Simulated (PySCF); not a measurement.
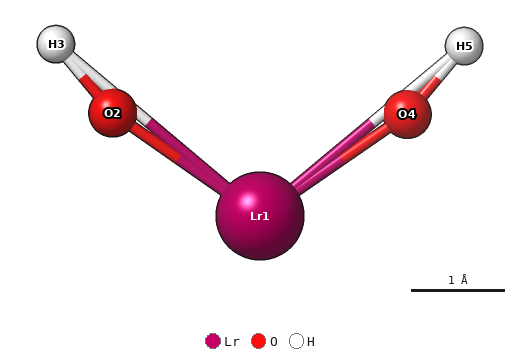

Figure 1. The structure (ball-and-stick view, seen on its broad side; atoms are numbered from 1 in the order of the input). Sticks mark near contacts. Bond lengths as drawn: H–Lr 2.87 Å, H–O 0.96 Å and Lr–O 1.93 Å.

**Two runs on LrH2O2**

System: LrH2O2, charge +1.
Method of run 1: RKS PBE0, Lr Stuttgart RSC 1997 with ECP60, O def2-SVP, H def2-SVP; non-relativistic Hamiltonian with a scalar-relativistic core potential; density fitting (PySCF 2.14.0).

Text and figures count atoms from 1; the logs count them from 0 in places.

### The input, run 1
```python
mol = gto.M(atom='''
Lr     0.00000    -0.00000    -0.13153
O      1.58849    -0.03548     0.97008
H      2.20233    -0.04919     1.70852
O     -1.58849     0.03548     0.97008
H     -2.20233     0.04919     1.70852''',
    basis={'Lr': 'Stuttgart RSC 1997', 'O': 'def2-SVP', 'H': 'def2-SVP'},
    ecp={'Lr': 'Stuttgart RSC 1997'},
    charge=1, spin=0)
mf = dft.RKS(mol, xc='PBE0')
mf.grids.atom_grid = (50, 194)  # f atoms: at least (60, 302), unpruned
mf = mf.density_fit()  # Lr AutoAux, O def2-universal-JKFIT, H def2-universal-JKFIT
mf.conv_tol = 1e-08; mf.max_cycle = 55
mf.kernel(dm0)
```

The script is an equivalent of the set-up of the self-consistent field. The run itself was carried out by a driver, which started from the orbitals of the step before it where there was one and computed the further properties.

Launched with:
```bash
OMP_NUM_THREADS=2 python <driver script>
```

Hardware: 2 threads of Arm Neoverse V1, 24 GiB of memory available, shared host.

### Output (run 1)
```
init E= -1159.83383108515
  HOMO = -0.679559776171184  LUMO = -0.368903721164795  gap/eV = 8.45338
cycle= 1 E= -1159.51309944953  delta_E= 0.321  |g|= 1.26  |ddm|= 3.23
  HOMO = -0.28624877354344  LUMO = -0.284830985602267  gap/eV = 0.03858
cycle= 2 E= -1157.87597416778  delta_E= 1.64  |g|= 3.02  |ddm|= 2.87
  HOMO = -0.505898995399387  LUMO = -0.264456010673307  gap/eV = 6.57000
cycle= 3 E= -1159.80527673258  delta_E= -1.93  |g|= 0.421  |ddm|= 2.33
  HOMO = -0.504259188578339  LUMO = -0.292708352402716  gap/eV = 5.75659
cycle= 4 E= -1159.80678203812  delta_E= -0.00151  |g|= 0.68  |ddm|= 0.429
  HOMO = -0.50612138377258  LUMO = -0.297403774960671  gap/eV = 5.67950
cycle= 5 E= -1159.82242460238  delta_E= -0.0156  |g|= 0.0562  |ddm|= 0.237
  HOMO = -0.504028306266851  LUMO = -0.290293479057535  gap/eV = 5.81602
cycle= 6 E= -1159.82295670075  delta_E= -0.000532  |g|= 0.0105  |ddm|= 0.0682
  HOMO = -0.504876522775139  LUMO = -0.289782056290342  gap/eV = 5.85302
cycle= 7 E= -1159.82297150963  delta_E= -1.48e-05  |g|= 0.00186  |ddm|= 0.00848
  HOMO = -0.50508029772861  LUMO = -0.289754676321479  gap/eV = 5.85931
cycle= 8 E= -1159.82297199215  delta_E= -4.83e-07  |g|= 0.000528  |ddm|= 0.00204
  HOMO = -0.505087441874702  LUMO = -0.289765022605746  gap/eV = 5.85922
cycle= 9 E= -1159.82297201675  delta_E= -2.46e-08  |g|= 0.000138  |ddm|= 0.000402
  HOMO = -0.505092588701136  LUMO = -0.289767210558583  gap/eV = 5.85930
cycle= 10 E= -1159.82297202016  delta_E= -3.41e-09  |g|= 1.63e-05  |ddm|= 0.000144
  HOMO = -0.505088647358504  LUMO = -0.289766784565462  gap/eV = 5.85921
Extra cycle  E= -1159.82297202017  delta_E= -7.5e-12  |g|= 3.17e-05  |ddm|= 3.29e-05
converged SCF energy = -1159.82297202017
```

The input of run 2 differs as follows (lines with − go, lines with + come):
```diff
-Lr     0.00000    -0.00000    -0.13153
-O      1.58849    -0.03548     0.97008
-H      2.20233    -0.04919     1.70852
-O     -1.58849     0.03548     0.97008
-H     -2.20233     0.04919     1.70852''',
+Lr     0.00000     0.00000     0.00000
+O      1.93900     0.00000     0.86780
+H      2.89860    -0.09060     0.92680
+O     -1.93900     0.00000     0.86780
+H     -2.89860     0.09060     0.92680''',
```

What does this change do to the results?

With the same method and basis, run 2 lies 26.0 kcal/mol higher. The HOMO goes from −13.74 to −13.07 eV. The LUMO goes from −7.88 to −8.79 eV. The SCF takes 11 iterations against 10. On the same kind of shared host run 2 took about 7.1 times as long.

### Output (run 2)
```
init E= -1159.639270914
  HOMO = -0.644082775617273  LUMO = -0.379722578093403  gap/eV = 7.19361
cycle= 1 E= -1159.45242793092  delta_E= 0.187  |g|= 1.26  |ddm|= 3.13
  HOMO = -0.291203329728857  LUMO = -0.274968160982774  gap/eV = 0.44178
cycle= 2 E= -1154.57712779561  delta_E= 4.88  |g|= 4.41  |ddm|= 4.52
  HOMO = -0.449988292049457  LUMO = -0.277843604327423  gap/eV = 4.68430
cycle= 3 E= -1159.72548708659  delta_E= -5.15  |g|= 0.942  |ddm|= 4.25
  HOMO = -0.481184006874336  LUMO = -0.312379227592633  gap/eV = 4.59341
cycle= 4 E= -1159.75018438387  delta_E= -0.0247  |g|= 0.924  |ddm|= 0.591
  HOMO = -0.479745288312908  LUMO = -0.335417452230434  gap/eV = 3.92736
cycle= 5 E= -1159.77988030442  delta_E= -0.0297  |g|= 0.137  |ddm|= 0.417
  HOMO = -0.478052088065407  LUMO = -0.324189956273052  gap/eV = 4.18680
cycle= 6 E= -1159.78147865889  delta_E= -0.0016  |g|= 0.0158  |ddm|= 0.0936
  HOMO = -0.479982982746285  LUMO = -0.322848586437281  gap/eV = 4.27584
cycle= 7 E= -1159.78152582933  delta_E= -4.72e-05  |g|= 0.00438  |ddm|= 0.0138
  HOMO = -0.480280006552481  LUMO = -0.322928531726593  gap/eV = 4.28175
cycle= 8 E= -1159.78152785285  delta_E= -2.02e-06  |g|= 0.000899  |ddm|= 0.00283
  HOMO = -0.480353801803179  LUMO = -0.322936544496713  gap/eV = 4.28354
cycle= 9 E= -1159.78152797896  delta_E= -1.26e-07  |g|= 0.000443  |ddm|= 0.00093
  HOMO = -0.480356390461067  LUMO = -0.322935295640377  gap/eV = 4.28365
cycle= 10 E= -1159.78152799989  delta_E= -2.09e-08  |g|= 6.74e-05  |ddm|= 0.000299
  HOMO = -0.480348908126904  LUMO = -0.322934207000728  gap/eV = 4.28347
cycle= 11 E= -1159.78152800063  delta_E= -7.46e-10  |g|= 2.85e-05  |ddm|= 4.82e-05
  HOMO = -0.480346742242733  LUMO = -0.322935791980857  gap/eV = 4.28337
Extra cycle  E= -1159.78152800022  delta_E= 4.15e-10  |g|= 0.000106  |ddm|= 4.11e-05
converged SCF energy = -1159.78152800022
```

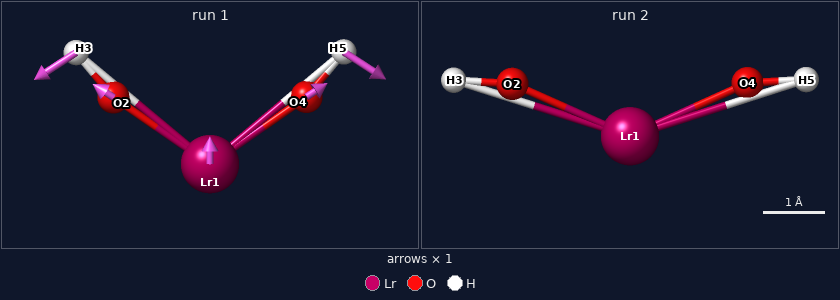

Figure 2. The two input geometries at one scale (ball-and-stick view, seen on its broad side). The pink arrows on the first give the shifts of the atoms after the best rigid fit, at true length. The largest moves after the best rigid fit, 0.83 Å, are those of H3 and H5. By element the largest moves are H 0.83 Å, Lr 0.46 Å, O 0.42 Å. Among the contacts that change: Lr1–O2 1.933 → 2.124 Å, Lr1–H3 2.870 → 3.045 Å, O2–H3 0.960 → 0.966 Å.

### The two runs side by side

| quantity | run 1 | run 2 |
| --- | --- | --- |
| outcome | converged | converged |
| total energy (hartree) | −1159.822972 | −1159.781528 |
| HOMO (eV) | −13.74 | −13.07 |
| LUMO (eV) | −7.88 | −8.79 |
| SCF iterations | 10 | 11 |
| basis functions | 125 | 125 |
| wall time (shared host) | 2.6 s | 18 s |
